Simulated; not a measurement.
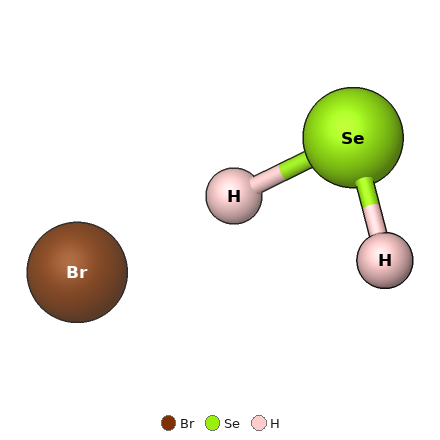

State: charge −1, singlet. Computed geometry: PBE0-D4/def2-TZVPD optimisation. Method: RHF-CCSD(T), frozen core/def2-TZVPPD.

Estimate the T1 diagnostic.

Answer. 0.008.

Timing: the CCSD(T)/def2-TZVPPD run behind this (4 atoms in its input) took 16 s of wall time on 2 threads of Arm Neoverse V1. The host was shared, and the program was a development build.
